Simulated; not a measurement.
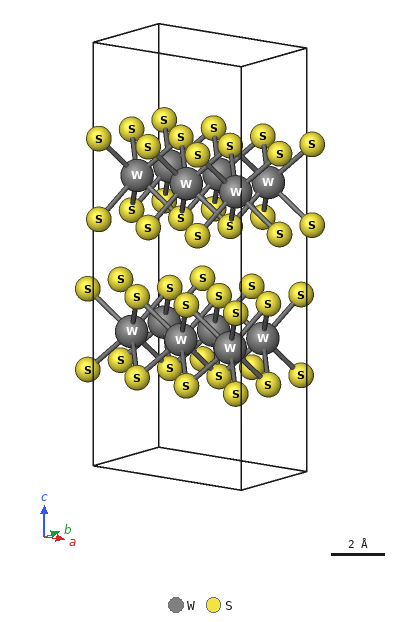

The structure (ball-and-stick view of the 3 × 2 repeat of the cell, with the vacuum cut short, seen slightly off an axis; bonded neighbours outside the cell are drawn too). Near neighbours in the crystal (not all of them lie inside the picture): W has 6 S at 2.41 Å; S has 3 W at 2.41 Å.

## Single-point calculation, with input and output: WS₂ (part 1 of 2)

The run: single-point calculation of WS₂ (slab, 6 atoms in the cell). Method and program: DFT, HSE06, plane waves, PAW, no spin polarisation (unnamed code).

The geometry comes from this level: r2scan-rvv10. Figures and captions count atoms from 1; the log counts them from 0 in places.

Log
```
Warning: output.stress: scf.convergence.dr2_threshold = 1e-7 eV (the SCF's general default) is looser than the 6e-10 eV advised for a printed stress (1e-10 eV for each atom of the cell: 6). What an SCF threshold leaves in a stress goes as its square root, and in the free energy as the threshold itself, and one threshold admits the most on a small cell: of the crystals measured, under no hybrid functional and no lock of the moments, on runs that ended without the residual-converged pass, on stresses that held no estimate of that error, the worst erred by over 100 MPa in a component at 1e-7 eV an atom and by under 5 at 1e-10. Set scf.convergence.dr2_threshold to 6e-10 eV or tighter. The threshold is an SCF's pass mark: one that does not reach it within its budget of iterations ends unconverged, or closes short of it on a stop that the run arms, and scf.convergence.dr2_threshold's page says what that costs each kind of run
Warning: output.stress: scf.exx.energy_threshold = 1e-6 eV is looser than the 6e-8 eV advised for a stress under a hybrid functional (1e-8 eV for each atom of the cell: 6). Every SCF of the exchange loop can meet its threshold on dr2 while the loop round them stops early: no threshold on dr2 bounds what that leaves in the stress. Set scf.exx.energy_threshold to 6e-8 eV or tighter. The threshold is the loop's pass mark: a loop that does not reach it within its budget of cycles ends unconverged, and scf.exx.energy_threshold's page has the law
scf.n_extra_bands = 5 over 26 filled bands (N_el = 52.0): the run solves 31 bands
Engine: dft, x86_64-unknown-linux-gnu
Pseudopotentials: kind: paw
Pseudopotential: W, paw, valence charge 14, recommended cutoff 420 eV (normal), W.paw
Pseudopotential: S, paw, valence charge 6, recommended cutoff 420 eV (normal), S.paw
Functional definition: HSE06
  parameter a = 0.25
  parameter omega = 0.11/bohr
  exchange = pbe_x - a*pbe_x_sr(omega) + a*exact_x_sr(omega)
  correlation = pbe_c
davidson cushion auto → on  (no smearing: the cushion is to keep the highest requested band from converging to the state above it; pin scf.eigensolver.cushion to override)
Crystal: 6 atoms, lattice volume = 381.976 Å³
Basis set: ecut = 420 eV, 7431 PW (Γ), exchange–correlation on 48×48×600 points (8 copies of the dense FFT grid, shifted against one another)
Bands: 31, of which v1, the nominal top of the filled ones, is band 26 counted from 1 (25 counted from 0)
Symmetry: 12 space group operations
Space group: P-3m1 (ITA 164), of the structure as read, at distance tolerance 7.3e-5 Å
k-points: 7 of 36
Non-local potential: W, projectors of the file, l = 0: 3, l = 1: 2, l = 2: 2, l = 3: 1
Non-local potential: S, projectors of the file, l = 0: 2, l = 1: 2, l = 2: 2
PAW form: soft (Blöchl's): semilocal exchange-correlation on the pseudo side does not see the compensation charge
PAW frozen core: W, regenerated for the run's functional, and the local potential with it (the file was generated under x = pbe(κ = 0.804, μ = 0.2195149727645171), c = pbe(β = 0.06672455060314922))
PAW frozen core: S, regenerated for the run's functional, and the local potential with it (the file was generated under x = pbe(κ = 0.804, μ = 0.2195149727645171), c = pbe(β = 0.06672455060314922))
PAW one-centre angular grid: W, 590 points (default); XC on 64 Gauss nodes
PAW one-centre angular grid: S, 110 points (default); XC on 64 Gauss nodes
Initial density: superposition of atomic densities (neutral atoms: chi_scale 0, normalization atom), corrected by the library's trained network
Initial wavefunctions: pseudopotential atomic-orbital guess
Functional: x = pbe(κ = 0.804, μ = 0.2195149727645171), c = pbe(β = 0.06672455060314922), warm-up for x = pbe(κ = 0.804, μ = 0.2195149727645171) + 0.25 (exact − pbe) at short range (hse, ω = 0.20786987370883472 Å⁻¹), c = pbe(β = 0.06672455060314922); HSE06 as pw.x's `hse` composes it (authors' and Libxc's form: `xc: wpbeh`)
SCF iter   1: F=—  HF=-24382.799341 eV  |F-HF|=—  |Δ(HF+E_count)|=         —  Δρ=3.11e-3  dr2=3.53e-2  ethr=1.77e-3  ⟨swp⟩=8.1  Hψ=1131  notcnv=0
preconditioner: auto → none  [insulator: Δε(μ)=1.450 eV  Ē_g=8.306 eV  n_scr=26 (ndim 8)  ℏωp=11.4 eV  f_vac=0.702]
SCF iter   2: F=—  HF=-24382.840573 eV  |F-HF|=—  |Δ(HF+E_count)|=   4.12e-2  Δρ=2.94e-3  dr2=3.36e-1  ethr=6.78e-5  ⟨swp⟩=5.6  Hψ=776  notcnv=0
SCF iter   3: F=—  HF=-24382.814358 eV  |F-HF|=—  |Δ(HF+E_count)|=   2.62e-2  Δρ=1.54e-3  dr2=5.20e-2  ethr=6.78e-5  ⟨swp⟩=4.6  Hψ=631  notcnv=0
SCF iter   4: F=—  HF=-24382.813335 eV  |F-HF|=—  |Δ(HF+E_count)|=   1.02e-3  Δρ=8.65e-4  dr2=7.14e-3  ethr=6.78e-5  ⟨swp⟩=3.0  Hψ=520  notcnv=0
iter 5 solved again at ethr=4.65e-7 eV; its pass at ethr=1.37e-5 eV (dr2=2.42e-4 eV) is discarded
SCF iter   5: F=-24382.813230 eV  HF=-24382.812971 eV  |F-HF|=2.59e-4  |Δ(HF+E_count)|=   3.63e-4  Δρ=3.59e-4  dr2=2.09e-4  ethr=4.65e-7  ⟨swp⟩=4.7  Hψ=1161  notcnv=0
eigensolver tolerance schedule: the retry pair's looser diagonalisation over-reported the residual by 0.16 of it (diagonalisation noise at 0.17 of the residual, at the tolerance the schedule requests for it); recorded, not acted on — ethr = c·dr2/N_el stays at c = 1.0e-1
SCF 1 stopped early in 5 iterations: F = -24382.813230 eV  dr2 = 2.09e-4
  greatest PAW one-centre occupation: 0.999 electrons in one spin orbital (limit 2), on the W atom at site 3 (counted from 0), in its partial waves of l = 0
Initial density: handed on by an earlier stage of this run
Initial wavefunctions: those handed on with the density
Functional: x = pbe(κ = 0.804, μ = 0.2195149727645171) + 0.25 (exact − pbe) at short range (hse, ω = 0.20786987370883472 Å⁻¹), c = pbe(β = 0.06672455060314922); HSE06 as pw.x's `hse` composes it (authors' and Libxc's form: `xc: wpbeh`)
Exchange kernel: α = 0.2500, screened, ω = 0.2079 Å⁻¹, Wigner–Seitz truncation, v(0) = 1044.3886 eV·Å³, q-mesh 6×6×1, nearest image of the exchange supercell L = 19.02 Å, pair-density grid 20×20×300, without the augmentation charges, whose exchange is taken in its separable form by FFT convolution over the k-point mesh (the finest that the files' search goes to), smooth part of the exact exchange by density-matrix convolution in up to 7.28 GiB of GPU memory as planned if the GPU has room (build and FFT work areas not counted)
Frozen-core exchange: fock
SCF iter   1: F=—  HF=-24386.919187 eV  |F-HF|=—  |Δ(HF+E_count)|=         —  Δρ=3.58e-3  dr2=8.34e-2  ethr=4.01e-6  ⟨swp⟩=7.1  Hψ=1159  notcnv=0
preconditioner: auto → none  [insulator: Δε(μ)=1.991 eV  Ē_g=9.719 eV  n_scr=26 (ndim 8)  ℏωp=11.4 eV  f_vac=0.703]
SCF iter   2: F=—  HF=-24386.916733 eV  |F-HF|=—  |Δ(HF+E_count)|=   2.45e-3  Δρ=2.67e-3  dr2=1.26e-1  ethr=4.01e-6  ⟨swp⟩=5.1  Hψ=899  notcnv=0
SCF iter   3: F=—  HF=-24386.897011 eV  |F-HF|=—  |Δ(HF+E_count)|=   1.97e-2  Δρ=1.08e-3  dr2=7.17e-3  ethr=4.01e-6  ⟨swp⟩=5.0  Hψ=840  notcnv=0
SCF iter   4: F=—  HF=-24386.909574 eV  |F-HF|=—  |Δ(HF+E_count)|=   1.26e-2  Δρ=7.16e-4  dr2=2.67e-3  ethr=4.01e-6  ⟨swp⟩=3.3  Hψ=688  notcnv=0
SCF iter   5: F=—  HF=-24386.909002 eV  |F-HF|=—  |Δ(HF+E_count)|=   5.72e-4  Δρ=2.54e-4  dr2=2.50e-4  ethr=4.01e-6  ⟨swp⟩=3.0  Hψ=534  notcnv=0
SCF iter   6: F=—  HF=-24386.908973 eV  |F-HF|=—  |Δ(HF+E_count)|=   2.93e-5  Δρ=2.87e-5  dr2=6.51e-5  ethr=3.46e-7  ⟨swp⟩=4.0  Hψ=581  notcnv=0
SCF iter   7: F=—  HF=-24386.909520 eV  |F-HF|=—  |Δ(HF+E_count)|=   5.47e-4  Δρ=8.92e-5  dr2=1.59e-4  ethr=2.80e-8  ⟨swp⟩=5.0  Hψ=843  notcnv=0
SCF iter   8: F=—  HF=-24386.909500 eV  |F-HF|=—  |Δ(HF+E_count)|=   2.03e-5  Δρ=2.57e-5  dr2=2.31e-5  ethr=2.80e-8  ⟨swp⟩=3.9  Hψ=607  notcnv=0
SCF iter   9: F=-24386.909497 eV  HF=-24386.909497 eV  |F-HF|=3.59e-7  |Δ(HF+E_count)|=   2.75e-6  Δρ=4.17e-6  dr2=1.24e-6  ethr=2.80e-8  ⟨swp⟩=3.0  Hψ=527  notcnv=0
SCF 2 stopped early in 9 iterations: F = -24386.909497 eV  dr2 = 1.24e-6
  Residual-converged pass: ⟨swp⟩=6.4  Hψ=909  notcnv=0  max |occ|·‖R‖ = 6.5e-6 eV (tolerance 6.7e-6 eV)  dr2=1.20e-6  dr2_onsite=2.61e-9  max |Δocc| = 0.0e0
hybrid outer 1: dexx = +1.707e-2 eV, tail = 2.67e-5 eV
Exchange kernel: α = 0.2500, screened, ω = 0.2079 Å⁻¹, Wigner–Seitz truncation, v(0) = 1044.3886 eV·Å³, q-mesh 6×6×1, nearest image of the exchange supercell L = 19.02 Å, pair-density grid 20×20×300, without the augmentation charges, whose exchange is taken in its separable form by FFT convolution over the k-point mesh (the finest that the files' search goes to), smooth part of the exact exchange by density-matrix convolution in up to 7.28 GiB of GPU memory as planned if the GPU has room (build and FFT work areas not counted)
Frozen-core exchange: fock
SCF iter   1: F=—  HF=-24386.909459 eV  |F-HF|=—  |Δ(HF+E_count)|=         —  Δρ=2.73e-5  dr2=2.42e-6  ethr=2.56e-7  ⟨swp⟩=3.3  Hψ=514  notcnv=0
preconditioner: auto → none  [insulator: Δε(μ)=1.953 eV  Ē_g=9.660 eV  n_scr=26 (ndim 8)  ℏωp=11.4 eV  f_vac=0.703]
SCF iter   2: F=—  HF=-24386.909459 eV  |F-HF|=—  |Δ(HF+E_count)|=   4.42e-7  Δρ=1.06e-5  dr2=1.40e-6  ethr=3.65e-9  ⟨swp⟩=4.0  Hψ=690  notcnv=0
SCF iter   3: F=—  HF=-24386.909461 eV  |F-HF|=—  |Δ(HF+E_count)|=   2.09e-6  Δρ=4.34e-6  dr2=1.52e-7  ethr=2.02e-9  ⟨swp⟩=4.7  Hψ=553  notcnv=0
SCF iter   4: F=—  HF=-24386.909461 eV  |F-HF|=—  |Δ(HF+E_count)|=   2.54e-7  Δρ=2.10e-6  dr2=4.46e-8  ethr=2.28e-10  ⟨swp⟩=5.9  Hψ=613  notcnv=0  defer=2
SCF iter   5: F=—  HF=-24386.909461 eV  |F-HF|=—  |Δ(HF+E_count)|=   5.44e-9  Δρ=3.21e-7  dr2=4.34e-9  ethr=7.77e-11  ⟨swp⟩=3.0  Hψ=518  notcnv=0
SCF iter   6: F=—  HF=-24386.909461 eV  |F-HF|=—  |Δ(HF+E_count)|=   3.36e-8  Δρ=5.89e-7  dr2=6.30e-9  ethr=2.31e-12 (applied; sched 1.00e-12)  ⟨swp⟩=8.0  Hψ=941  notcnv=0  reapply=2
SCF iter   7: F=-24386.909461 eV  HF=-24386.909461 eV  |F-HF|=0.00e0  |Δ(HF+E_count)|=  8.44e-10  Δρ=5.09e-8  dr2=9.99e-10  ethr=1.70e-12 (applied; sched 1.00e-12)  ⟨swp⟩=3.9  Hψ=625  notcnv=0
SCF 3 converged in 7 iterations: F = -24386.909461 eV  dr2 = 9.99e-10
  Residual-converged pass: ⟨swp⟩=4.0  Hψ=564  notcnv=0  max |occ|·‖R‖ = 7.5e-7 eV (tolerance 7.7e-7 eV)  dr2=9.99e-10  dr2_onsite=2.95e-13  max |Δocc| = 0.0e0
  greatest PAW one-centre occupation: 0.998 electrons in one spin orbital (limit 2), on the W atom at site 3 (counted from 0), in its partial waves of l = 0
```

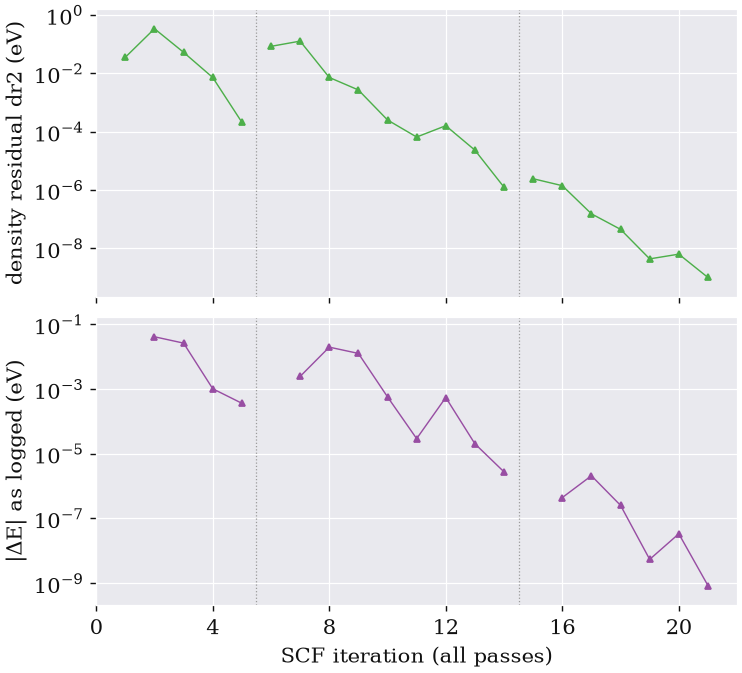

Convergence of the self-consistent field: density residual dr2 and size of the energy change against the SCF iteration. The run starts with a semilocal functional; after that each stretch between dotted lines is one SCF of the hybrid functional between two exact rebuilds of the exchange operator by the outer loop. Early passes are stopped at a loose threshold. The passes take 5, 9 and 7 iterations.

Run time: the HSE06 single point behind this (6 atoms in its input) needed 41 s on one NVIDIA H100 GPU, with 2 threads of AMD EPYC 7R13 (Zen 3). The host was shared, so the time is rough. The unnamed code was a development build.
